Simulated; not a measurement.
## Nudged elastic band, with input and output: Si$_{2}$NH$_{9}$O (part 1 of 2)

Si$_{2}$NH$_{9}$O, computed with RHF/6-31G*.

One setting was made poor on purpose. It belongs to a series of runs on one base structure; here: band between the two ends. Figures and captions count atoms from 1; the log counts them from 0 in places.

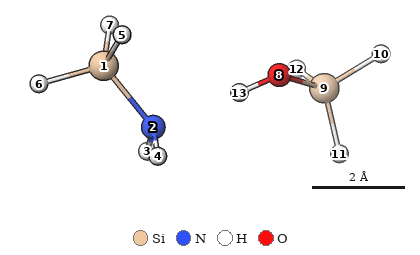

**Figure 1.** The starting structure (ball-and-stick view, seen at a tilt; atoms are numbered from 1 in the order of the input).

## Key numbers

| quantity | value |
| --- | --- |
| outcome | converged |
| highest image above the start | 1.358 eV |
| highest image above the end | 1.946 eV |
| hardware | 1 thread of Arm Neoverse V1, 24 GiB of memory available, shared host |
| wall time | 3.2 min |
| peak memory | 0.16 GiB |

## Remarks

A deliberately poor setting: loose force. Whether the highest image is a saddle point, and of what order, was not checked.

## Input
```yaml
crystal:
  periodic: [false, false, false]
  atoms:
    - { symbol: Si, position_ang: [-0.231573, 1.004495, 0.144374] }
    - { symbol: "N", position_ang: [0.001677, 0.015712, 1.570603] }
    - { symbol: H, position_ang: [-0.825895, -0.244371, 2.0722] }
    - { symbol: H, position_ang: [0.685717, 0.336979, 2.229216] }
    - { symbol: H, position_ang: [1.086243, 1.20353, -0.478421] }
    - { symbol: H, position_ang: [-0.822149, 2.331385, 0.427404] }
    - { symbol: H, position_ang: [-1.138372, 0.276098, -0.758125] }
    - { symbol: O, position_ang: [1.329821, -2.506732, 0.652051] }
    - { symbol: Si, position_ang: [0.671625, -3.963825, 0.995179] }
    - { symbol: H, position_ang: [1.495009, -4.997107, 0.344381] }
    - { symbol: H, position_ang: [0.635109, -4.228455, 2.452902] }
    - { symbol: H, position_ang: [-0.720976, -4.075543, 0.501927] }
    - { symbol: H, position_ang: [0.896564, -1.712767, 0.963106] }
basis:
  gaussian: { orbitals: "6-31G*" }
hamiltonian:
  xc: hf
neb:
  order_check: false
  images: 7
  f_tol: 0.2
  max_iterations: 60
  final_atoms:
    - { symbol: Si, position_ang: [-0.0399775, -0.46120324, -0.52199289] }
    - { symbol: "N", position_ang: [0.46351228, 0.41765578, 2.73707706] }
    - { symbol: H, position_ang: [-0.33710611, 0.40146658, 3.34110071] }
    - { symbol: H, position_ang: [1.15666641, 0.99764753, 3.1714425] }
    - { symbol: H, position_ang: [1.11585283, 0.44192938, -0.45508336] }
    - { symbol: H, position_ang: [-1.26097659, 0.19349602, -0.03305527] }
    - { symbol: H, position_ang: [-0.25494828, -0.82339323, -1.9420992] }
    - { symbol: O, position_ang: [0.26127914, -1.83751968, 0.32317654] }
    - { symbol: Si, position_ang: [0.27687396, -3.46357104, 0.41934601] }
    - { symbol: H, position_ang: [1.21489917, -4.04059428, -0.56270212] }
    - { symbol: H, position_ang: [0.70542428, -3.85270848, 1.7757201] }
    - { symbol: H, position_ang: [-1.06727575, -4.01860499, 0.16721612] }
    - { symbol: H, position_ang: [0.82857614, -0.51520136, 2.6966508] }
  initial_path:
    images:
      - { positions_ang: [[-0.231573, 1.004495, 0.144374], [0.001677, 0.015712, 1.570603], [-0.825895, -0.244371, 2.0722], [0.685717, 0.336979, 2.229216], [1.086243, 1.20353, -0.478421], [-0.822149, 2.331385, 0.427404], [-1.138372, 0.276098, -0.758125], [1.329821, -2.506732, 0.652051], [0.671625, -3.963825, 0.995179], [1.495009, -4.997107, 0.344381], [0.635109, -4.228455, 2.452902], [-0.720976, -4.075543, 0.501927], [0.896564, -1.712767, 0.963106]] }
      - { positions_ang: [[-0.17690615, 0.75638817, 0.11378003], [0.00242098, 0.00631437, 1.72586763], [-0.83610702, -0.25969627, 2.23523889], [0.73544423, 0.31406752, 2.35161277], [1.15465724, 0.90922955, -0.47760674], [-0.79414121, 2.0504362, 0.21057049], [-1.02850432, -0.08664919, -0.68791792], [1.2555877, -2.27049731, 0.64236507], [0.62133808, -3.7590875, 0.90165786], [1.41583264, -4.7274592, 0.15958753], [0.65235297, -4.10597843, 2.3232567], [-0.7807982, -3.84544607, 0.4590866], [0.84162305, -1.54222283, 1.15929808]] }
      - { positions_ang: [[-0.12223931, 0.50828133, 0.08318605], [0.00316497, -0.00308325, 1.88113226], [-0.84631903, -0.27502154, 2.39827778], [0.78517145, 0.29115603, 2.47400955], [1.22307149, 0.61492909, -0.47679248], [-0.76613342, 1.76948741, -0.00626301], [-0.91863665, -0.44939639, -0.61771083], [1.18135439, -2.03426263, 0.63267913], [0.57105116, -3.55435, 0.80813672], [1.33665628, -4.4578114, -0.02520594], [0.66959695, -3.98350186, 2.19361141], [-0.84062039, -3.61534914, 0.4162462], [0.7866821, -1.37167867, 1.35549017]] }
      - { positions_ang: [[-0.06757246, 0.2601745, 0.05259208], [0.00390895, -0.01248088, 2.0363969], [-0.85653105, -0.29034681, 2.56131667], [0.83489868, 0.26824455, 2.59640632], [1.29148573, 0.32062864, -0.47597823], [-0.73812563, 1.48853861, -0.22309652], [-0.80876897, -0.81214358, -0.54750375], [1.10712109, -1.79802794, 0.6229932], [0.52076424, -3.34961251, 0.71461558], [1.25747992, -4.1881636, -0.20999941], [0.68684092, -3.86102528, 2.06396611], [-0.90044259, -3.38525222, 0.3734058], [0.73174115, -1.2011345, 1.55168225]] }
      - { positions_ang: [[-0.01290561, 0.01206767, 0.02199811], [0.00465293, -0.0218785, 2.19166153], [-0.86674306, -0.30567208, 2.72435555], [0.88462591, 0.24533307, 2.71880309], [1.35989998, 0.02632819, -0.47516397], [-0.71011784, 1.20758982, -0.43993002], [-0.69890129, -1.17489077, -0.47729667], [1.03288779, -1.56179325, 0.61330726], [0.47047733, -3.14487501, 0.62109443], [1.17830356, -3.9185158, -0.39479288], [0.70408489, -3.73854871, 1.93432082], [-0.96026478, -3.15515529, 0.3305654], [0.6768002, -1.03059033, 1.74787434]] }
      - { positions_ang: [[-0.01967358, -0.10625006, -0.11399964], [0.11936777, 0.08800507, 2.32801541], [-0.73433382, -0.12888741, 2.87854184], [0.95263603, 0.43341168, 2.83196294], [1.29888819, 0.13022849, -0.47014382], [-0.84783252, 0.95406637, -0.33821133], [-0.58791304, -1.08701639, -0.8434973], [0.83998562, -1.63072486, 0.54077458], [0.42207648, -3.22454902, 0.57065733], [1.18745246, -3.94903542, -0.43677019], [0.70441974, -3.76708865, 1.89467064], [-0.98701752, -3.37101771, 0.28972808], [0.71474419, -0.90174309, 1.98506845]] }
      - { positions_ang: [[-0.02644155, -0.22456778, -0.24999739], [0.23408261, 0.19788864, 2.46436929], [-0.60192458, 0.04789725, 3.03272813], [1.02064616, 0.6214903, 2.94512279], [1.2378764, 0.23412878, -0.46512366], [-0.98554721, 0.70054292, -0.23649264], [-0.47692479, -0.999142, -1.20969793], [0.64708346, -1.69965646, 0.4682419], [0.37367564, -3.30422302, 0.52022022], [1.19660137, -3.97955504, -0.4787475], [0.70475458, -3.79562859, 1.85502046], [-1.01377026, -3.58688014, 0.24889076], [0.75268817, -0.77289585, 2.22226257]] }
      - { positions_ang: [[-0.03320953, -0.34288551, -0.38599514], [0.34879744, 0.30777221, 2.60072317], [-0.46951535, 0.22468192, 3.18691442], [1.08865629, 0.80956891, 3.05828265], [1.17686462, 0.33802908, -0.46010351], [-1.1232619, 0.44701947, -0.13477395], [-0.36593653, -0.91126762, -1.57589856], [0.4541813, -1.76858807, 0.39570922], [0.3252748, -3.38389703, 0.46978312], [1.20575027, -4.01007466, -0.52072481], [0.70508943, -3.82416854, 1.81537028], [-1.04052301, -3.80274256, 0.20805344], [0.79063216, -0.64404861, 2.45945668]] }
      - { positions_ang: [[-0.0399775, -0.46120324, -0.52199289], [0.46351228, 0.41765578, 2.73707706], [-0.33710611, 0.40146658, 3.34110071], [1.15666641, 0.99764753, 3.1714425], [1.11585283, 0.44192938, -0.45508336], [-1.26097659, 0.19349602, -0.03305527], [-0.25494828, -0.82339323, -1.9420992], [0.26127914, -1.83751968, 0.32317654], [0.27687396, -3.46357104, 0.41934601], [1.21489917, -4.04059428, -0.56270212], [0.70542428, -3.85270848, 1.7757201], [-1.06727575, -4.01860499, 0.16721612], [0.82857614, -0.51520136, 2.6966508]] }
```

Launch command:
```bash
dft run input.yaml --threads 1 --pin off --max-ram 2048MiB --backend cpu --events-out ev --progress --plain --runs-dir out
```

## What the program printed
```
Engine: dft, aarch64-unknown-linux-gnu
Functional definition: HF
  exchange = exact_x
  correlation = 0
946 factors; integrals over basis functions are off by at most 7.3e-4 eV
mean field evaluation 1: about -19382.4052 eV, gradient 4.1e1 eV
mean field evaluation 2: about -19382.4778 eV, gradient 4.1e1 eV
mean field evaluation 4: about -19386.0142 eV, gradient 3.2e0 eV
mean field evaluation 8: about -19386.0519 eV, gradient 2.0e-1 eV
mean field -19386.05206291 eV, -712.4242729737 hartree, gradient 2.1e-5 eV, S^2 0.000000; 0 other end points of the search recorded, 0 dependent functions left out
the calculation of the forces begins
reference -19386.05206291 eV, -712.4242729737 hartree; 26, 26 occupied and 60, 60 virtual orbitals, 946 factors
946 factors; integrals over basis functions are off by at most 8.9e-4 eV
mean field evaluation 16: about -19386.5991 eV, gradient 3.5e0 eV
mean field -19386.64050063 eV, -712.4458976612 hartree, gradient 2.4e-5 eV, S^2 0.000000; 0 other end points of the search recorded, 0 dependent functions left out
[... from here on the field's lines of each further geometry are left out, up to the last ...]
NEB iter   1: max|band force component| = 4.145e0 eV/Å  barrier→ = 4.0012 eV  barrier← = 4.5896 eV  Δτ_max = 0.2000 Å  (288 SCF iters)
NEB iter   2: max|band force component| = 2.079e0 eV/Å  barrier→ = 2.1585 eV  barrier← = 2.7469 eV  Δτ_max = 0.2000 Å  (209 SCF iters)
NEB iter   3: max|band force component| = 2.361e0 eV/Å  barrier→ = 1.7254 eV  barrier← = 2.3138 eV  Δτ_max = 0.1002 Å  (208 SCF iters)
NEB iter   4: max|band force component| = 7.685e-1 eV/Å  barrier→ = 1.5657 eV  barrier← = 2.1542 eV  Δτ_max = 0.1913 Å  (212 SCF iters)
NEB iter   5: max|band force component| = 6.560e-1 eV/Å  barrier→ = 1.4905 eV  barrier← = 2.0789 eV  Δτ_max = 0.1864 Å  (212 SCF iters)
NEB iter   6: max|band force component| = 4.781e-1 eV/Å  barrier→ = 1.4468 eV  barrier← = 2.0353 eV  CI = image 4  Δτ_max = 0.1104 Å  (211 SCF iters)
NEB iter   7: max|band force component| = 3.564e-1 eV/Å  barrier→ = 1.4115 eV  barrier← = 1.9999 eV  CI = image 4  Δτ_max = 0.1964 Å  (214 SCF iters)
NEB iter   8: max|band force component| = 4.804e-1 eV/Å  barrier→ = 1.3877 eV  barrier← = 1.9761 eV  CI = image 4  Δτ_max = 0.1019 Å  (214 SCF iters)
NEB iter   9: max|band force component| = 4.138e-1 eV/Å  barrier→ = 1.3747 eV  barrier← = 1.9632 eV  CI = image 4  Δτ_max = 0.0862 Å  (208 SCF iters)
NEB iter  10: max|band force component| = 3.007e-1 eV/Å  barrier→ = 1.3665 eV  barrier← = 1.9549 eV  CI = image 4  Δτ_max = 0.0992 Å  (215 SCF iters)
NEB iter  11: max|band force component| = 2.235e-1 eV/Å  barrier→ = 1.3624 eV  barrier← = 1.9508 eV  CI = image 4  Δτ_max = 0.0668 Å  (206 SCF iters)
NEB iter  12: max|band force component| = 2.178e-1 eV/Å  barrier→ = 1.3602 eV  barrier← = 1.9486 eV  CI = image 4  Δτ_max = 0.1021 Å  (208 SCF iters)
NEB iter  13: max|band force component| = 2.410e-1 eV/Å  barrier→ = 1.3590 eV  barrier← = 1.9474 eV  CI = image 4  Δτ_max = 0.0499 Å  (210 SCF iters)
the calculation of the forces begins
reference -19386.58552166 eV, -712.4438772214 hartree; 26, 26 occupied and 60, 60 virtual orbitals, 946 factors
946 factors; integrals over basis functions are off by at most 6.7e-4 eV
mean field -19384.69405836 eV, -712.3743672273 hartree, gradient 1.7e-5 eV, S^2 0.000000; 1 other end points of the search recorded, 0 dependent functions left out
the calculation of the forces begins
reference -19384.69405836 eV, -712.3743672273 hartree; 26, 26 occupied and 60, 60 virtual orbitals, 946 factors
NEB iter  14: max|band force component| = 1.014e-1 eV/Å  barrier→ = 1.3580 eV  barrier← = 1.9464 eV  CI = image 4  Δτ_max = 0.0000 Å  (432 SCF iters)
```

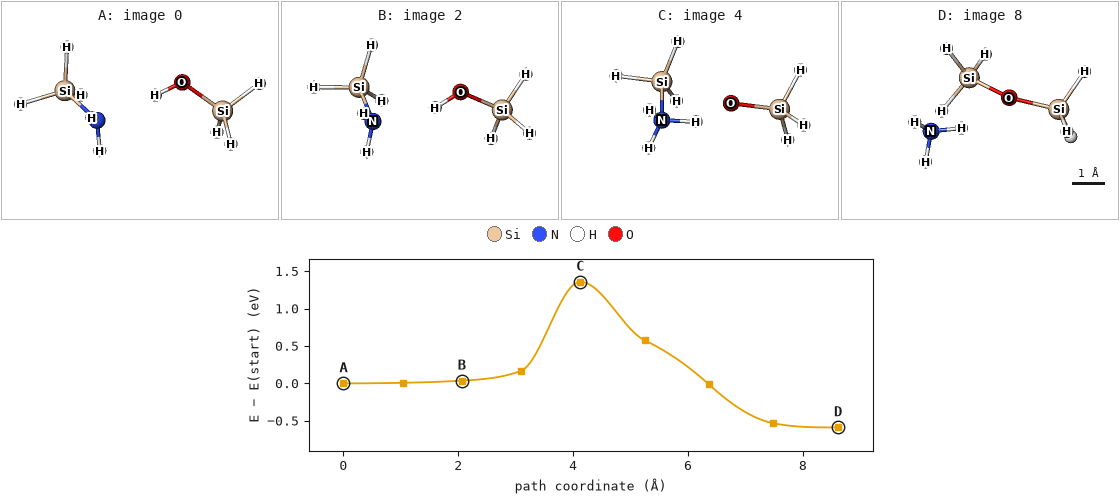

**Figure 2.** Images of the last band (counted from 0; ball-and-stick, seen at a tilt) above the energy along the path; the line is a cubic interpolation that uses the forces. The highest image is number 4, 1.358 eV above the start and 1.946 eV above the end (the climbing image); the end lies 0.588 eV below the start. The path is 8.61 Å long. The band converged in 14 iterations.
